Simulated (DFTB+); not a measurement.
**Geometry relaxation of InH₃O₃ (part 1 of 2)**

The run: geometry relaxation of InH₃O₃ (In(OH)3), SMILES [OH][In]([OH])[OH]. Method and program: GFN1-xTB, R-SCC, dispersion built in (DFTB+ 25.1).

The geometry comes from this level: GFN2-xTB.

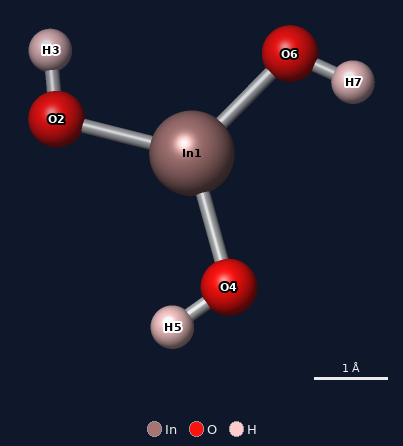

Fig. 1: The input geometry (ball-and-stick view, seen on its broad side; atoms are numbered from 1 in the order of the input). Sticks mark near contacts. Bond lengths as drawn: H–O 0.96 Å and In–O 1.93 Å.

Input (dftb_in.hsd)
```
Geometry = GenFormat {
  <<< "mol.gen"
}

Driver = GeometryOptimisation {
  Optimiser = Rational {}
  MaxSteps = 200
  Convergence = {
    GradElem = 1e-05
  }
  AppendGeometries = Yes
}

Hamiltonian = xTB {
  Method = "GFN1-xTB"
  SCCTolerance = 1e-08
  Filling = Fermi {
    Temperature [K] = 300
  }
}

Analysis = {
  PrintForces = Yes
}

Options = {
  WriteResultsTag = Yes
}

ParserOptions = {
  ParserVersion = 14
}
```

File mol.gen
```
7 C
In O H
   1  1     -0.000060     -0.000330      0.000860
   2  2      1.842690      0.347700      0.463010
   3  3      2.356590     -0.454930      0.375290
   4  2     -1.300590      1.425700      0.077390
   5  3     -0.877430      2.235270      0.362820
   6  2     -0.541940     -1.773350     -0.542770
   7  3     -1.479250     -1.780050     -0.736610
```

Machine: 1 thread of AMD EPYC (Zen 3), 192 GiB of memory available, shared host.

Launch command:
```bash
dftb+ > output.log
```

The program's output
```
|  DFTB+ development version (commit: a23bfb2)

Reading input file 'dftb_in.hsd'
Parser version: 14

--------------------------------------------------------------------------------

Processed input in HSD format written to 'dftb_pin.hsd'

Starting initialization...
--------------------------------------------------------------------------------
OpenMP threads:              1
Chosen random seed:          522964759
Current stacksize:           unlimited
Mode:                        Geometry optimisation relaxation
Self consistent charges:     Yes
SCC-tolerance:                 0.100000E-07
Max. scc iterations:                    100
Shell resolved Hubbard:      Yes
Spin polarisation:           No
Nr. of up electrons:            12.000000
Nr. of down electrons:          12.000000
Periodic boundaries:         No
Electronic solver:           Relatively robust
Mixer:                       Broyden mixer
Mixing parameter:                  0.200000
Nr. of chrg. vec. in memory:            100
Max. SCC-cycles:                        100
Max. nr. of geometry steps:             200
tblite library version:      0.3.0
-> parametrization:          GFN1-xTB
-> repulsion:                Yes
-> dispersion:               Yes
-> halogen bonding:          Yes
-> electrostatics:           Yes
   -> isotropic:             Yes
   -> anisotropic:           No
   -> third-order:           Yes
Electronic temperature:              0.950045E-03 H      0.258520E-01 eV
Initial charges:             Set automatically (system chrg:   0.000E+00)
Included shells:            In:  s, p, d
                             O:  s, p
                             H:  s, s2
Extra options:
                             Mulliken analysis
                             Force calculation
Force type                   original

--------------------------------------------------------------------------------

***  Geometry step: 0

 iSCC Total electronic   Diff electronic      SCC error
    1   -0.16909352E+02    0.00000000E+00    0.13366157E+01
    2   -0.17122054E+02   -0.16909352E+02    0.93768582E+00
    3   -0.17222240E+02   -0.21270209E+00    0.45101441E+00
    4   -0.17160530E+02   -0.10018647E+00    0.60877944E+00
    5   -0.17261294E+02    0.61710224E-01    0.27466447E+00
    6   -0.17283909E+02   -0.10076394E+00    0.13402837E+00
    7   -0.17288999E+02   -0.22615141E-01    0.59984285E-01
    8   -0.17290282E+02   -0.50896288E-02    0.18369905E-01
    9   -0.17290313E+02   -0.12833694E-02    0.15090220E-01
   10   -0.17290375E+02   -0.30984306E-04    0.37676733E-02
   11   -0.17290377E+02   -0.61891831E-04    0.28267007E-02
   12   -0.17290379E+02   -0.18423759E-05    0.27987881E-03
   13   -0.17290379E+02   -0.23412305E-05    0.15133411E-04
   14   -0.17290379E+02   -0.23102743E-07    0.43292620E-07
   15   -0.17290379E+02   -0.70944139E-10    0.33384538E-07
   16   -0.17290379E+02    0.00000000E+00    0.43729100E-08

Total Energy:                      -17.2154703557 H         -468.4568 eV
Extrapolated to 0K:                -17.2154703557 H         -468.4568 eV
Total Mermin free energy:          -17.2154703557 H         -468.4568 eV
Force related energy:              -17.2154703557 H         -468.4568 eV

total energy  -1.7215470E+01 H       energy change -1.7215470E+01 H
gradient norm  1.0506839E-02 H/a0    max. gradient  4.4200215E-03 H/a0
step length    0.0000000E+00 a0      max. step      0.0000000E+00 a0

--------------------------------------------------------------------------------

***  Geometry step: 1

 iSCC Total electronic   Diff electronic      SCC error
    1   -0.17288421E+02    0.00000000E+00    0.26038433E-02
    2   -0.17288422E+02    0.19582285E-02    0.17974806E-02
    3   -0.17288422E+02   -0.45346869E-06    0.61744519E-03
    4   -0.17288422E+02   -0.90396359E-07    0.75892925E-04
    5   -0.17288422E+02   -0.48020389E-07    0.10819292E-04
    6   -0.17288422E+02   -0.64689232E-09    0.36823368E-05
    7   -0.17288422E+02   -0.37303494E-10    0.69575417E-07
    8   -0.17288422E+02   -0.40039083E-11    0.44453733E-08

Total Energy:                      -17.2155453925 H         -468.4588 eV
Extrapolated to 0K:                -17.2155453925 H         -468.4588 eV
Total Mermin free energy:          -17.2155453925 H         -468.4588 eV
Force related energy:              -17.2155453925 H         -468.4588 eV

total energy  -1.7215545E+01 H       energy change -7.5036706E-05 H
gradient norm  5.8197798E-03 H/a0    max. gradient  3.1016152E-03 H/a0
step length    1.0506839E-02 a0      max. step      4.4200215E-03 a0

--------------------------------------------------------------------------------

***  Geometry step: 2

 iSCC Total electronic   Diff electronic      SCC error
    1   -0.17287108E+02    0.00000000E+00    0.27253473E-02
    2   -0.17287108E+02    0.13141886E-02    0.18902262E-02
    3   -0.17287108E+02   -0.34755460E-06    0.89663632E-03
    4   -0.17287108E+02   -0.30780559E-07    0.37477629E-04
    5   -0.17287108E+02   -0.66984565E-07    0.14157385E-04
    6   -0.17287108E+02   -0.16937207E-09    0.43883746E-05
    7   -0.17287108E+02   -0.27366553E-10    0.94418265E-07
    8   -0.17287108E+02   -0.51194604E-11    0.73074888E-08

Total Energy:                      -17.2155988476 H         -468.4603 eV
Extrapolated to 0K:                -17.2155988476 H         -468.4603 eV
Total Mermin free energy:          -17.2155988476 H         -468.4603 eV
Force related energy:              -17.2155988476 H         -468.4603 eV

total energy  -1.7215599E+01 H       energy change -5.3455187E-05 H
gradient norm  5.3381217E-03 H/a0    max. gradient  2.9031135E-03 H/a0
step length    1.2539801E-02 a0      max. step      6.3022493E-03 a0

--------------------------------------------------------------------------------

***  Geometry step: 3

 iSCC Total electronic   Diff electronic      SCC error
    1   -0.17285997E+02    0.00000000E+00    0.46365245E-02
    2   -0.17285998E+02    0.11109324E-02    0.33597649E-02
    3   -0.17285998E+02   -0.47908128E-06    0.12776361E-02
    4   -0.17285998E+02    0.63083512E-08    0.19840504E-04
    5   -0.17285998E+02   -0.13703880E-06    0.46504973E-05
    6   -0.17285998E+02   -0.14195578E-09    0.24463520E-05
    7   -0.17285998E+02   -0.40927262E-11    0.88804671E-07
    8   -0.17285998E+02   -0.52580162E-12    0.11724081E-07
    9   -0.17285998E+02    0.00000000E+00    0.75784279E-08

Total Energy:                      -17.2156505546 H         -468.4617 eV
Extrapolated to 0K:                -17.2156505546 H         -468.4617 eV
Total Mermin free energy:          -17.2156505546 H         -468.4617 eV
Force related energy:              -17.2156505546 H         -468.4617 eV

total energy  -1.7215651E+01 H       energy change -5.1706955E-05 H
gradient norm  4.1912874E-03 H/a0    max. gradient  1.9195935E-03 H/a0
step length    2.0227018E-02 a0      max. step      1.0781365E-02 a0

--------------------------------------------------------------------------------

***  Geometry step: 4

 iSCC Total electronic   Diff electronic      SCC error
    1   -0.17286080E+02    0.00000000E+00    0.19620460E-02
    2   -0.17286080E+02   -0.82481690E-04    0.14927213E-02
    3   -0.17286080E+02   -0.21950804E-07    0.31506392E-03
    4   -0.17286080E+02    0.34768277E-08    0.24149484E-04
    5   -0.17286080E+02   -0.10798004E-07    0.28137676E-05
    6   -0.17286080E+02   -0.75623063E-10    0.71614140E-06
    7   -0.17286080E+02   -0.14850343E-11    0.23927001E-07
    8   -0.17286080E+02   -0.15631940E-12    0.19663445E-08

Total Energy:                      -17.2156633228 H         -468.4620 eV
Extrapolated to 0K:                -17.2156633228 H         -468.4620 eV
Total Mermin free energy:          -17.2156633228 H         -468.4620 eV
Force related energy:              -17.2156633228 H         -468.4620 eV

total energy  -1.7215663E+01 H       energy change -1.2768228E-05 H
gradient norm  1.6897857E-03 H/a0    max. gradient  7.5155132E-04 H/a0
step length    8.8523401E-03 a0      max. step      4.9070370E-03 a0

--------------------------------------------------------------------------------

***  Geometry step: 5

 iSCC Total electronic   Diff electronic      SCC error
    1   -0.17286331E+02    0.00000000E+00    0.31425460E-03
    2   -0.17286331E+02   -0.25117363E-03    0.24428300E-03
    3   -0.17286331E+02   -0.34205883E-08    0.10910800E-03
    4   -0.17286331E+02   -0.79983664E-09    0.14320318E-04
    5   -0.17286331E+02   -0.46741278E-09    0.52416778E-05
    6   -0.17286331E+02   -0.24272140E-10    0.58183511E-07
    7   -0.17286331E+02   -0.54285465E-11    0.41545257E-07
    8   -0.17286331E+02    0.00000000E+00    0.11507875E-08

Total Energy:                      -17.2156650020 H         -468.4621 eV
Extrapolated to 0K:                -17.2156650020 H         -468.4621 eV
Total Mermin free energy:          -17.2156650020 H         -468.4621 eV
Force related energy:              -17.2156650020 H         -468.4621 eV

total energy  -1.7215665E+01 H       energy change -1.6791370E-06 H
gradient norm  5.0707178E-04 H/a0    max. gradient  2.3344300E-04 H/a0
step length    2.0661689E-03 a0      max. step      1.0392748E-03 a0

--------------------------------------------------------------------------------

***  Geometry step: 6

 iSCC Total electronic   Diff electronic      SCC error
    1   -0.17286402E+02    0.00000000E+00    0.11630404E-03
    2   -0.17286402E+02   -0.70247154E-04    0.66099351E-04
    3   -0.17286402E+02   -0.87357677E-09    0.27218702E-04
    4   -0.17286402E+02   -0.12795098E-09    0.40740865E-05
    5   -0.17286402E+02   -0.64503070E-10    0.14379032E-05
    6   -0.17286402E+02   -0.40465409E-11    0.47585128E-07
    7   -0.17286402E+02   -0.23803182E-12    0.28829322E-07
    8   -0.17286402E+02    0.00000000E+00    0.14396262E-09

Total Energy:                      -17.2156653156 H         -468.4621 eV
Extrapolated to 0K:                -17.2156653156 H         -468.4621 eV
Total Mermin free energy:          -17.2156653156 H         -468.4621 eV
Force related energy:              -17.2156653156 H         -468.4621 eV

total energy  -1.7215665E+01 H       energy change -3.1364567E-07 H
gradient norm  4.9419687E-04 H/a0    max. gradient  2.6592202E-04 H/a0
step length    7.4158052E-04 a0      max. step      3.1696765E-04 a0

--------------------------------------------------------------------------------

***  Geometry step: 7

 iSCC Total electronic   Diff electronic      SCC error
    1   -0.17286546E+02    0.00000000E+00    0.32372812E-03
    2   -0.17286546E+02   -0.14416067E-03    0.17758319E-03
    3   -0.17286546E+02   -0.73409971E-08    0.87209789E-04
    4   -0.17286546E+02   -0.79477047E-09    0.80896002E-05
    5   -0.17286546E+02   -0.53726268E-09    0.25342218E-05
    6   -0.17286546E+02   -0.24357405E-10    0.11317851E-06
    7   -0.17286546E+02   -0.69277917E-12    0.68566976E-07
    8   -0.17286546E+02    0.35527137E-14    0.64797989E-09

Total Energy:                      -17.2156662596 H         -468.4621 eV
Extrapolated to 0K:                -17.2156662596 H         -468.4621 eV
Total Mermin free energy:          -17.2156662596 H         -468.4621 eV
Force related energy:              -17.2156662596 H         -468.4621 eV

total energy  -1.7215666E+01 H       energy change -9.4394620E-07 H
gradient norm  8.5396574E-04 H/a0    max. gradient  4.4175488E-04 H/a0
step length    3.0183981E-03 a0      max. step      1.4069773E-03 a0

--------------------------------------------------------------------------------

***  Geometry step: 8

 iSCC Total electronic   Diff electronic      SCC error
    1   -0.17286617E+02    0.00000000E+00    0.25082180E-03
    2   -0.17286617E+02   -0.71126340E-04    0.15490086E-03
    3   -0.17286617E+02   -0.68227486E-08    0.91031571E-04
    4   -0.17286617E+02   -0.76765261E-09    0.85481704E-05
    5   -0.17286617E+02   -0.32737191E-09    0.25205414E-05
    6   -0.17286617E+02   -0.42277293E-11    0.85062291E-07
    7   -0.17286617E+02   -0.56488147E-12    0.58013058E-07
    8   -0.17286617E+02   -0.35527137E-14    0.54564486E-09

Total Energy:                      -17.2156674960 H         -468.4621 eV
Extrapolated to 0K:                -17.2156674960 H         -468.4621 eV
Total Mermin free energy:          -17.2156674960 H         -468.4621 eV
Force related energy:              -17.2156674960 H         -468.4621 eV

total energy  -1.7215667E+01 H       energy change -1.2364687E-06 H
gradient norm  1.1500201E-03 H/a0    max. gradient  5.4854405E-04 H/a0
step length    4.9548125E-03 a0      max. step      2.4238148E-03 a0

--------------------------------------------------------------------------------

***  Geometry step: 9

 iSCC Total electronic   Diff electronic      SCC error
    1   -0.17286548E+02    0.00000000E+00    0.17201738E-03
    2   -0.17286548E+02    0.68686398E-04    0.11271374E-03
    3   -0.17286548E+02   -0.72910211E-08    0.50042920E-04
    4   -0.17286548E+02   -0.15948700E-08    0.15307767E-04
    5   -0.17286548E+02   -0.13002222E-09    0.47493186E-05
    6   -0.17286548E+02   -0.21927349E-10    0.96728089E-07
    7   -0.17286548E+02   -0.28137492E-11    0.65247326E-07
    8   -0.17286548E+02    0.35527137E-14    0.38091175E-09
```

Cost: the DFTB+ run behind this (7 atoms in its input) took 0.37 s (wall time) on one thread of AMD EPYC 7R13 (Zen 3). The machine was shared, so the time is rough.
